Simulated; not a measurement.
# Hf2TiN3: further runs on a relaxed guess

This session takes a relaxed cell of Hf2TiN3 and sets out to compute bands, density of states and charges, tighten the relaxation and test it by its phonons.

Computed with an electronic-structure code (DFT PBE, scalar-relativistic, plane waves, PAW, unless a step's input says otherwise).

1 further run of the same task is left out (set aside as unsound or not needed).

## 1. The structure to begin with

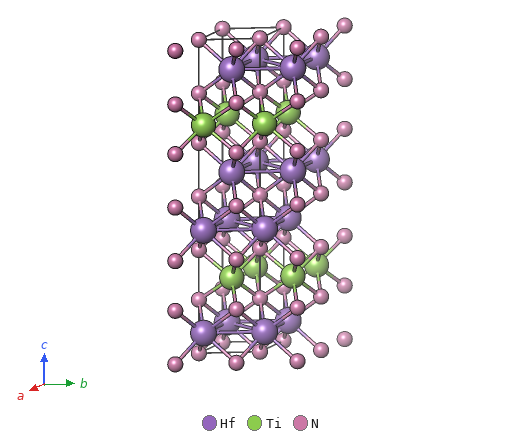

The starting structure, seen slightly off an axis (hafnium purple, titanium green, nitrogen pink). 2×2×1 cells are drawn. Atoms on the faces are drawn again on the opposite ones.

Structure file:

```cif
data_structure
_symmetry_space_group_name_H-M 'P 1'
_symmetry_Int_Tables_number 1
_cell_length_a 3.0954
_cell_length_b 3.0954
_cell_length_c 16.0502
_cell_angle_alpha 90.000
_cell_angle_beta 90.000
_cell_angle_gamma 120.000
_cell_volume 133.18
loop_
_atom_site_label
_atom_site_type_symbol
_atom_site_fract_x
_atom_site_fract_y
_atom_site_fract_z
_atom_site_occupancy
Hf1 Hf 0.66667 0.33333 0.08607 1
Hf2 Hf 0.66667 0.33333 0.41393 1
Hf3 Hf 0.33333 0.66667 0.91393 1
Hf4 Hf 0.33333 0.66667 0.58607 1
Ti1 Ti 0.66667 0.33333 0.75000 1
Ti2 Ti 0.33333 0.66667 0.25000 1
N1 N 0.00000 0.00000 0.82924 1
N2 N 0.00000 0.00000 0.17076 1
N3 N 0.00000 0.00000 0.50000 1
N4 N 0.00000 0.00000 0.00000 1
N5 N 0.00000 0.00000 0.32924 1
N6 N 0.00000 0.00000 0.67076 1
```

The cell was relaxed beforehand at this level, from a generated guess; it is a trial structure. At a tolerance of 0.05 Å it has space group P6_3/mmc (No. 194); it has 11.10 Å³/atom, an uncorrected energy of -1.59 eV/atom over the elements.

## 2. Electronic structure at the relaxed geometry

File input.yaml:

```yaml
crystal:
  lattice:
    - [3.0953762942, 2.89e-08, 0.0]
    - [-1.5476881721, 2.6806744906, 0.0]
    - [0.0, 0.0, 16.0501979]
  atoms:
    - { symbol: Hf, position: [0.6666666667, 0.3333333333, 0.086073] }
    - { symbol: Hf, position: [0.6666666667, 0.3333333333, 0.413927] }
    - { symbol: Hf, position: [0.3333333333, 0.6666666667, 0.913927] }
    - { symbol: Hf, position: [0.3333333333, 0.6666666667, 0.586073] }
    - { symbol: Ti, position: [0.6666666667, 0.3333333333, 0.75] }
    - { symbol: Ti, position: [0.3333333333, 0.6666666667, 0.25] }
    - { symbol: "N", position: [0.0, 0.0, 0.829241] }
    - { symbol: "N", position: [0.0, 0.0, 0.170759] }
    - { symbol: "N", position: [0.0, 0.0, 0.5] }
    - { symbol: "N", position: [0.0, 0.0, 0.0] }
    - { symbol: "N", position: [0.0, 0.0, 0.329241] }
    - { symbol: "N", position: [0.0, 0.0, 0.670759] }
basis:
  ecutwfc: 420
kpoints:
  mp_grid: { grid: [12, 12, 4] }
  band_path:
    path:
      - [[0.0, 0.0, 0.0], [0.5, 0.0, 0.0], [0.33333333, 0.33333333, 0.0], [0.0, 0.0, 0.0], [0.0, 0.0, 0.5], [0.5, 0.0, 0.5], [0.33333333, 0.33333333, 0.5], [0.0, 0.0, 0.5]]
      - [[0.5, 0.0, 0.5], [0.5, 0.0, 0.0]]
      - [[0.33333333, 0.33333333, 0.5], [0.33333333, 0.33333333, 0.0]]
    npoints: 10
hamiltonian:
  xc: pbe
scf:
  occupations: { method: gaussian, width: 0.1 }
  n_extra_bands: 30
output:
  forces: true
  stress: true
  eigenvalues: true
  populations: true
  dos: { projected: true, de: 0.02, nscf_kmesh: { grid: [15, 15, 5] } }
  bader: false
```

Started as:

```bash
$ dft run input.yaml --threads 4 --pin off --max-ram 8192MiB --backend cpu --events-out ev --progress --plain --runs-dir out
```

The log of the run:

```text
Warning: RAYON_NUM_THREADS=4 ignored (pool sized by the plan → 4); use --threads N
scf.n_extra_bands = 30 over 79 filled bands (N_el = 158.0): the run solves 109 bands
Engine: dft, x86_64-unknown-linux-gnu
Pseudopotentials: kind: paw
Pseudopotential: Hf, paw, valence charge 26, recommended cutoff 420 eV (normal), Hf.paw
Pseudopotential: Ti, paw, valence charge 12, recommended cutoff 420 eV (normal), Ti.paw
Pseudopotential: N, paw, valence charge 5, recommended cutoff 420 eV (normal), N.paw
Functional definition: PBE
  parameter kappa = 0.804
  parameter beta = 0.06672455060314922
  exchange = pbe_x(kappa = kappa, mu = beta*pi^2/3)
  correlation = pbe_c(beta = beta)
Crystal: 12 atoms, lattice volume = 133.180 Å³
Basis set: ecut = 420 eV, 2585 PW (Γ), exchange–correlation on 48×48×216 points (8 copies of the dense FFT grid, shifted against one another)
Bands: 109, of which v1, the nominal top of the filled ones, is band 79 counted from 1 (78 counted from 0)
Symmetry: 24 space group operations
Space group: P63/mmc (ITA 194), of the structure as read, at distance tolerance 5.1e-5 Å
k-points: 57 of 576
Non-local potential: Hf, projectors of the file, l = 0: 3, l = 1: 2, l = 2: 2, l = 3: 3
Non-local potential: Ti, projectors of the file, l = 0: 3, l = 1: 2, l = 2: 3, l = 3: 1
Non-local potential: N, projectors of the file, l = 0: 2, l = 1: 2, l = 2: 1
PAW form: soft (Blöchl's): semilocal exchange-correlation on the pseudo side does not see the compensation charge
PAW one-centre angular grid: Hf, 590 points (default); XC on 64 Gauss nodes
PAW one-centre angular grid: Ti, 590 points (default); XC on 64 Gauss nodes
PAW one-centre angular grid: N, 110 points (default); XC on 64 Gauss nodes
Initial density: superposition of atomic densities (neutral atoms: chi_scale 0, normalization atom), corrected by the library's trained network
Initial wavefunctions: pseudopotential atomic-orbital guess
Functional: x = pbe(κ = 0.804, μ = 0.2195149727645171), c = pbe(β = 0.06672455060314922)
SCF iter   1: F=—  HF=-70207.921631 eV  |F-HF|=—  |Δ(HF+E_count)|=         —  Δρ=7.45e-3  dr2=2.10e-1  ethr=1.77e-3  ⟨swp⟩=5.0  Hψ=19215  notcnv=0  defer=254
preconditioner: auto → Kerker (q_TF=auto, 2.807 Å⁻¹)  [metal: Δε(μ)=0.029 eV  Ē_g=19.292 eV  σ=0.100 eV  W_gap=0.16  n_scr=56 (ndim 8)  ℏωp=38.9 eV  f_vac=0.000  D(μ)=4.45/eV (n_scr^D=30)]
SCF iter   2: F=—  HF=-70207.911226 eV  |F-HF|=—  |Δ(HF+E_count)|=   1.04e-2  Δρ=4.07e-3  dr2=7.98e-2  ethr=1.33e-4  ⟨swp⟩=1.0  Hψ=7182  notcnv=0  defer=493
SCF iter   3: F=—  HF=-70207.905551 eV  |F-HF|=—  |Δ(HF+E_count)|=   5.68e-3  Δρ=6.47e-4  dr2=2.98e-3  ethr=5.05e-5  ⟨swp⟩=1.9  Hψ=5126  notcnv=0  defer=493
SCF iter   4: F=—  HF=-70207.905249 eV  |F-HF|=—  |Δ(HF+E_count)|=   3.01e-4  Δρ=2.32e-4  dr2=2.21e-4  ethr=1.89e-6  ⟨swp⟩=2.0  Hψ=5537  notcnv=0  defer=493
SCF iter   5: F=—  HF=-70207.905215 eV  |F-HF|=—  |Δ(HF+E_count)|=   3.45e-5  Δρ=8.78e-5  dr2=2.47e-5  ethr=1.40e-7  ⟨swp⟩=2.9  Hψ=9378  notcnv=0  defer=493
SCF iter   6: F=—  HF=-70207.905299 eV  |F-HF|=—  |Δ(HF+E_count)|=   8.44e-5  Δρ=4.72e-5  dr2=7.44e-6  ethr=1.56e-8  ⟨swp⟩=2.0  Hψ=9327  notcnv=0  defer=494
SCF iter   7: F=—  HF=-70207.905293 eV  |F-HF|=—  |Δ(HF+E_count)|=   6.32e-6  Δρ=1.79e-5  dr2=9.91e-7  ethr=4.71e-9  ⟨swp⟩=2.0  Hψ=9380  notcnv=0  defer=494
SCF iter   8: F=—  HF=-70207.905293 eV  |F-HF|=—  |Δ(HF+E_count)|=   1.47e-7  Δρ=5.91e-6  dr2=1.07e-7  ethr=6.27e-10  ⟨swp⟩=2.0  Hψ=8981  notcnv=0  defer=494
SCF iter   9: F=-70207.905293 eV  HF=-70207.905293 eV  |F-HF|=2.88e-9  |Δ(HF+E_count)|=   2.80e-8  Δρ=1.37e-6  dr2=4.99e-9  ethr=6.33e-11  ⟨swp⟩=8.7  Hψ=27031  notcnv=0
SCF 1 converged in 9 iterations: F = -70207.905293 eV  dr2 = 4.99e-9
NSCF: frozen V_eff on 93 k-points
NSCF: frozen V_eff on 81 k-points
SCF converged after 9 iterations
Free energy (F): -70207.905293 eV
Harris-Foulkes:  -70207.905293 eV  (|F-HF|=2.88e-9)
Internal energy: -70207.883053 eV  (E = F + TS)
E sigma→0 (E₀):  -70207.894173 eV
Entropy (-TS):   -0.022240 eV (-1.853 meV/atom)
Fermi energy:    20.948801 eV
--- Per-component energies (eV) ---
  E_band       = 386.711548
  E_kinetic    = 3035.000090
  E_local      = -23252.740699  (includes V_loc(G=0)·N_el)
  E_nonlocal   = -4690.159489
  E_hartree    = 10918.280254
  E_xc         = -1765.076127
  E_vxc        = -1780.615361  (∫ρ·V_xc dr)
  E_paw        = -30567.425038  (= ΣΔE_a)
  E_vpaw       = 5238.659486  (= ΣTr[D̂ρ^β])
  E_aug_tail   = 0.000805  (compensation charges beyond the density's cutoff)
  E_ewald      = -23885.762850
  E_smearing   = -0.022240  (= −TS)
  E_closure    = 0.000000  (closes the sum)
  Σ components = -70207.905293   (vs F -70207.905293, Δ=0.00e0)
--- Forces (eV/Å), atoms counted from 1 ---
  atom   1  Hf    -0.00000000    -0.00000000     0.00189317
  atom   2  Hf     0.00000000     0.00000000    -0.00189317
  atom   3  Hf    -0.00000000     0.00000000    -0.00189317
  atom   4  Hf    -0.00000000    -0.00000000     0.00189317
  atom   5  Ti     0.00000000    -0.00000000     0.00000000
  atom   6  Ti     0.00000000     0.00000000    -0.00000000
  atom   7  N      0.00000000    -0.00000000     0.00560310
  atom   8  N     -0.00000000     0.00000000    -0.00560310
  atom   9  N      0.00000000     0.00000000     0.00000000
  atom  10  N     -0.00000000     0.00000000     0.00000000
  atom  11  N     -0.00000000     0.00000000     0.00560310
  atom  12  N      0.00000000    -0.00000000    -0.00560310
  max |Σ_I F_I| component: 2.54e-17 eV/Å
--- Stress (GPa, compression-positive) ---
        0.016902      -0.000000      -0.000000
       -0.000000       0.016902       0.000000
       -0.000000       0.000000       0.003051
  P = ⅓ Tr σ = 0.0123 GPa (0.123 kbar)
--- Band table (eV; the first three rows and the last of 57) ---
  k-point 0: bands = ["-41.2768", "-41.2767", "-41.2556", "-41.2555", "-36.7882", "-36.7882", "-13.1631", "-13.1618", "-12.8598", "-12.8598", "-12.8598", "-12.8598", "-10.4308", "-10.4084", "-10.0206", "-9.9983", "-9.6431", "-9.6431", "-9.6430", "-9.6430", "-9.6186", "-9.6186", "-9.6185", "-9.6185", "4.0323", "4.4399", "4.7700", "5.8436", "5.9922", "6.7555", "8.7910", "8.7933", "8.8121", "8.8121", "8.8123", "8.8125", "8.8125", "8.8206", "8.8325", "8.8372", "8.8372", "8.8375", "8.8375", "8.8409", "8.8776", "8.8776", "8.8778", "8.8778", "8.8783", "8.8825", "8.8825", "8.8831", "8.8831", "8.9144", "8.9280", "8.9280", "8.9287", "8.9287", "12.6949", "13.8535", "14.2391", "16.5196", "16.5196", "16.6468", "16.6468", "16.7070", "16.7070", "16.7784", "16.9657", "17.2125", "17.2125", "17.2582", "17.2582", "17.7428", "17.7428", "19.5721", "20.3137", "21.3803", "21.3803", "21.5588", "21.9548", "21.9548", "22.0957", "22.0957", "22.2404", "22.2404", "22.4058", "22.4103", "22.9658", "22.9947", "23.0303", "23.0303", "23.2641", "23.4111", "23.7136", "23.7136", "24.2988", "24.8446", "24.8446", "25.3366", "25.3366", "25.4959", "25.4959", "25.6574", "25.9718", "25.9718", "26.1741", "26.7251", "26.7251"]
  k-point 1: bands = ["-41.2767", "-41.2767", "-41.2556", "-41.2555", "-36.7882", "-36.7882", "-13.1629", "-13.1620", "-12.8598", "-12.8598", "-12.8598", "-12.8598", "-10.4277", "-10.4118", "-10.0172", "-10.0014", "-9.6431", "-9.6431", "-9.6430", "-9.6430", "-9.6186", "-9.6186", "-9.6185", "-9.6185", "4.0671", "4.3221", "4.9372", "5.5678", "6.2470", "6.6915", "8.7914", "8.7931", "8.8122", "8.8122", "8.8125", "8.8125", "8.8135", "8.8195", "8.8330", "8.8373", "8.8373", "8.8374", "8.8374", "8.8384", "8.8777", "8.8777", "8.8778", "8.8778", "8.8826", "8.8826", "8.8830", "8.8830", "8.8844", "8.9094", "8.9280", "8.9280", "8.9287", "8.9287", "12.7907", "13.4753", "14.7023", "16.1028", "16.5284", "16.5284", "16.5996", "16.5996", "16.7817", "16.7817", "17.0602", "17.0602", "17.4163", "17.4163", "17.6566", "17.6987", "17.6987", "19.1400", "20.6528", "21.4250", "21.4524", "21.4524", "21.8775", "21.8775", "22.0620", "22.0620", "22.2019", "22.2019", "22.4431", "22.4523", "22.9764", "23.0093", "23.1857", "23.1857", "23.2434", "23.3200", "23.6614", "23.6614", "24.4411", "24.8447", "24.8447", "25.2009", "25.2009", "25.2476", "25.5971", "25.5971", "25.9222", "25.9222", "26.6949", "26.8792", "26.8792"]
  k-point 2: bands = ["-41.2767", "-41.2767", "-41.2556", "-41.2556", "-36.7882", "-36.7882", "-13.1624", "-13.1624", "-12.8598", "-12.8598", "-12.8598", "-12.8598", "-10.4199", "-10.4199", "-10.0091", "-10.0091", "-9.6430", "-9.6430", "-9.6430", "-9.6430", "-9.6186", "-9.6186", "-9.6186", "-9.6186", "4.1684", "4.1684", "5.2359", "5.2359", "6.5114", "6.5114", "8.7923", "8.7923", "8.8123", "8.8123", "8.8123", "8.8123", "8.8166", "8.8166", "8.8348", "8.8348", "8.8374", "8.8374", "8.8374", "8.8374", "8.8777", "8.8777", "8.8777", "8.8777", "8.8828", "8.8828", "8.8828", "8.8828", "8.8973", "8.8973", "8.9280", "8.9280", "8.9287", "8.9287", "13.0637", "13.0637", "15.3754", "15.3754", "16.5543", "16.5543", "16.5543", "16.5543", "16.9072", "16.9072", "16.9072", "16.9072", "17.5797", "17.5797", "17.5797", "17.5797", "18.4238", "18.4238", "21.0965", "21.0965", "21.6455", "21.6455", "21.6455", "21.6455", "22.1195", "22.1195", "22.1195", "22.1195", "22.4864", "22.4864", "23.0115", "23.0115", "23.2219", "23.2219", "23.4660", "23.4660", "23.4660", "23.4660", "24.7808", "24.7808", "24.9657", "24.9657", "24.9657", "24.9657", "25.7810", "25.7810", "25.7810", "25.7810", "27.1831", "27.1831", "27.1831"]
  k-point 56: bands = ["-41.1984", "-41.1984", "-41.1984", "-41.1984", "-36.7412", "-36.7412", "-13.1154", "-13.1154", "-13.0715", "-13.0715", "-13.0704", "-13.0704", "-10.3852", "-10.3852", "-10.2461", "-10.2461", "-10.2435", "-10.2435", "-10.2381", "-10.2381", "-9.9522", "-9.9522", "-9.9472", "-9.9472", "5.7973", "5.7973", "6.0690", "6.0690", "6.3559", "6.3559", "8.8229", "8.8229", "8.8236", "8.8236", "8.8444", "8.8444", "8.8456", "8.8456", "8.8614", "8.8614", "8.8617", "8.8617", "8.8623", "8.8623", "8.8696", "8.8696", "8.8787", "8.8787", "8.8788", "8.8788", "8.8960", "8.8960", "8.8960", "8.8960", "8.9158", "8.9158", "8.9812", "8.9812", "14.1063", "14.1063", "14.4042", "14.4042", "14.9385", "14.9385", "15.1553", "15.1553", "15.7149", "15.7149", "16.0623", "16.0623", "16.1598", "16.1598", "16.5826", "16.5826", "17.7644", "17.7644", "20.9731", "20.9731", "21.2132", "21.2132", "21.5732", "21.5732", "22.5840", "22.5840", "23.6994", "23.6994", "23.8602", "23.8602", "24.2183", "24.2183", "24.8068", "24.8068", "24.9307", "24.9307", "26.4467", "26.4467", "26.8868", "26.8868", "27.0584", "27.0584", "27.2070", "27.2070", "28.3880", "28.3880", "28.5729", "28.5729", "29.5488", "29.5488", "31.5681"]
--- Löwdin populations: 12 sites ---
  site symbol       q [e]
     0     Hf     25.3057
     1     Hf     25.3057
     2     Hf     25.3057
     3     Hf     25.3057
     4     Ti     11.1236
     5     Ti     11.1236
     6      N      5.7014
     7      N      5.7014
     8      N      5.6538
     9      N      5.6538
    10      N      5.7014
    11      N      5.7014
  spilling = 0.002637 (of n_electrons = 158.000000)
```

Run time: 32 s. Hardware: 4 threads of Intel Xeon Platinum 8375C at 2.90GHz (Ice Lake), shared host; peak memory 1.3 GiB.

Per atom:

| atom | Löwdin electrons |
| --- | --- |
| Hf1 | 25.31 |
| Hf2 | 25.31 |
| Hf3 | 25.31 |
| Hf4 | 25.31 |
| Ti5 | 11.12 |
| Ti6 | 11.12 |
| N7 | 5.70 |
| N8 | 5.70 |
| N9 | 5.65 |
| N10 | 5.65 |
| N11 | 5.70 |
| N12 | 5.70 |

The Löwdin counts miss 0.42 of the 158 electrons, which the atomic orbitals do not span, so they are no charges.

From bands.tsv, the levels nearest the Fermi level at the path's corners, in eV from the Fermi level:

| point | band 75 | band 76 | band 77 | band 78 | band 79 | band 80 | band 81 | band 82 |
| --- | --- | --- | --- | --- | --- | --- | --- | --- |
| Γ | -3.21 | -1.38 | -0.64 | 0.43 | 0.43 | 0.61 | 1.01 | 1.01 |
| M | -3.07 | -2.53 | -2.15 | -1.11 | -0.69 | 0.47 | 0.85 | 2.01 |
| K | -3.62 | -2.91 | 0.01 | 0.01 | 0.29 | 0.29 | 0.60 | 0.60 |
| Γ | -3.21 | -1.38 | -0.64 | 0.43 | 0.43 | 0.61 | 1.01 | 1.01 |
| A | -2.52 | -2.52 | 0.15 | 0.15 | 0.70 | 0.70 | 0.70 | 0.70 |
| L | -3.23 | -3.23 | -1.61 | -1.61 | -0.14 | -0.14 | 1.47 | 1.47 |
| H | -3.18 | -3.18 | 0.02 | 0.02 | 0.26 | 0.26 | 0.62 | 0.62 |
| A | -2.52 | -2.52 | 0.15 | 0.15 | 0.70 | 0.70 | 0.70 | 0.70 |
| L | -3.23 | -3.23 | -1.61 | -1.61 | -0.14 | -0.14 | 1.47 | 1.47 |
| M | -3.07 | -2.53 | -2.15 | -1.11 | -0.69 | 0.47 | 0.85 | 2.01 |
| H | -3.18 | -3.18 | 0.02 | 0.02 | 0.26 | 0.26 | 0.62 | 0.62 |
| K | -3.62 | -2.91 | 0.01 | 0.01 | 0.29 | 0.29 | 0.60 | 0.60 |

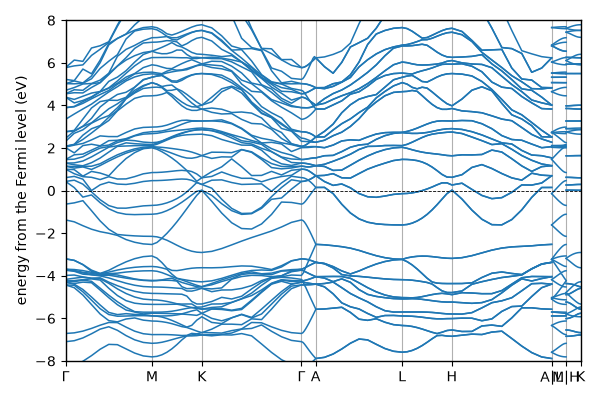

Bands along the path. Deeper bands lie below the window drawn.

Counts of states by energy window (eV from the Fermi level), total and by projection:

```csv
from,to,total,Hf 5d,Ti 3d,N 2p
-8,-7,1.98,0.48,0.11,1.06
-7,-6,5.93,1.31,0.34,3.47
-6,-5,9.34,1.93,0.77,5.93
-5,-4,10.27,1.91,1.05,6.88
-4,-3,6.29,0.96,0.64,4.44
-3,-2,2.13,0.41,0.28,1.37
-2,-1,2.84,1.12,0.90,0.68
-1,0,3.17,1.47,1.00,0.54
0,1,4.44,2.07,1.57,0.56
1,2,6.96,1.66,4.36,0.66
2,3,10.24,1.68,6.23,1.30
3,4,5.18,2.53,1.02,0.97
4,5,9.09,5.76,0.53,1.41
```

The solved bands begin to run out at 5.8 eV, so nothing above is shown.

Below -8 eV lie 116 or so more states.

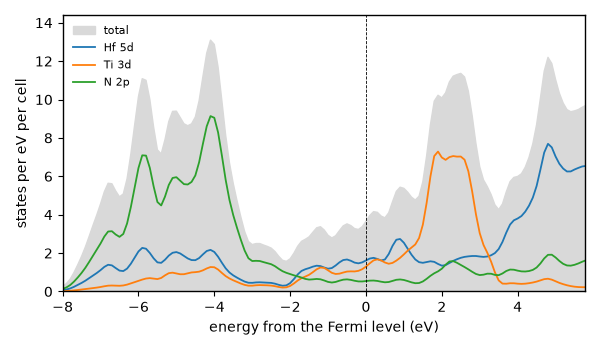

Total and projected density of states, smoothed over about 0.40 eV.

## 3. Variant: hubbard.sites [{species: Ti, l: d, u_eff: 5.0}], hubbard.double_counting fll, mixing.algorithm anderson, mixing.beta 0.5, mixing.ndim 2

input.yaml, as its differences from that of step 2:

```diff
@@ -22,19 +22,11 @@
   mp_grid: { grid: [12, 12, 4] }
-  band_path:
-    path:
-      - [[0.0, 0.0, 0.0], [0.5, 0.0, 0.0], [0.33333333, 0.33333333, 0.0], [0.0, 0.0, 0.0], [0.0, 0.0, 0.5], [0.5, 0.0, 0.5], [0.33333333, 0.33333333, 0.5], [0.0, 0.0, 0.5]]
-      - [[0.5, 0.0, 0.5], [0.5, 0.0, 0.0]]
-      - [[0.33333333, 0.33333333, 0.5], [0.33333333, 0.33333333, 0.0]]
-    npoints: 10
 hamiltonian:
   xc: pbe
+  hubbard: { sites: [{ species: Ti, l: d, u_eff: 5.0 }], double_counting: fll }
 scf:
   occupations: { method: gaussian, width: 0.1 }
-  n_extra_bands: 30
+  mixing: { algorithm: anderson, beta: 0.5, ndim: 2 }
 output:
   forces: true
+  eigenvalues: true
   stress: true
-  eigenvalues: true
-  populations: true
-  dos: { projected: true, de: 0.02, nscf_kmesh: { grid: [15, 15, 5] } }
-  bader: false
```

Started as:

```bash
$ dft run input.yaml --threads 4 --pin off --max-ram 8192MiB --backend cpu --events-out ev --progress --plain --runs-dir out
```

The log of the run, shortened:

```text
Warning: RAYON_NUM_THREADS=4 ignored (pool sized by the plan → 4); use --threads N
Hf: projections on atomic orbitals take those of the free atom [Kr 4d10] 4f14 5s2 5p6 5d2 6s2, of charge +0.00 (hamiltonian.pseudopotentials.projection_atoms); the dataset's partial waves leave at most 4.9e-5 of an orbital's norm unspanned inside its sphere
[...]
  atom   5  Ti    -0.00000000    -0.00000000     0.00000000
  atom   6  Ti     0.00000000     0.00000000    -0.00000000
  atom   7  N      0.00000000     0.00000000     0.07162664
  atom   8  N     -0.00000000    -0.00000000    -0.07162664
[...]
--- Stress (GPa, compression-positive) ---
        1.586944      -0.000000      -0.000000
       -0.000000       1.586944       0.000000
       -0.000000       0.000000       2.755360
  P = ⅓ Tr σ = 1.9764 GPa (19.764 kbar)
--- Band table (eV; the first three rows and the last of 57) ---
[...]
Occupation matrices written to <dir>
```

Run time: 22 s. Hardware: 4 threads of Intel Xeon Platinum 8375C at 2.90GHz (Ice Lake), shared host; peak memory 1.4 GiB.

| run | ending | energy change | pressure (GPa) | gap (eV) | force (eV/Å) | cycles | time |
| --- | --- | --- | --- | --- | --- | --- | --- |
| step 2 | converged | 0 | 0.0 | 0.00 | 0.01 | 9 | 32 s |
| variant | converged | +808.6 meV/atom (U changed: no physical gain or loss) | 2.0 | 0.00 | 0.24 | 20 | 22 s |

Changing the Hubbard U and mixing moves the energy by +808.6 meV/atom, and the pressure goes from 0.0 to 2.0 GPa and the largest force goes from 0.01 to 0.24 eV/Å. The U term adds an energy of its own, so the shift says nothing about which run is better.

[end of part 1 of 3]
